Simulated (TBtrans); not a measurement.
# Eigenchannels: Cu chain with one bond drawn out by 0.9 Å

The transmission of a Cu chain with one bond drawn out by 0.9 Å is taken apart here into eigenchannels, independent ways through the junction (LDA in SIESTA and TBtrans, SZP basis). They are numbered by size at each energy, so that one number can stand for different waves at different energies. At some energies further channels pass something, which are left out here. The atoms stand where they were built, without relaxation. Both spins are treated alike.

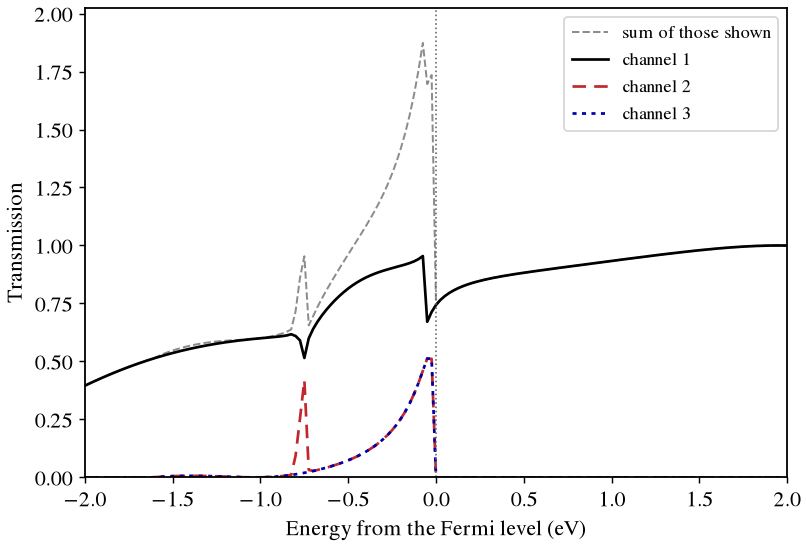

At the Fermi level channel 1, channel 2 and channel 3 pass 0.74, 0.00 and 0.00 of an electron wave for each spin; at low temperature practically all the current takes one of them. The leads are straight, evenly spaced chains, which a free chain of such atoms needn't be.

Unless a measurement is named, the values are calculated.

Run time: 2 s on 2 MPI ranks of Arm Neoverse V1, shared host (TBtrans, transmission, LDA, Cu, 12 atoms, k-mesh 1×1×2, basis SZP, transverse mesh 1×1). The earlier runs whose files it reads are not counted.
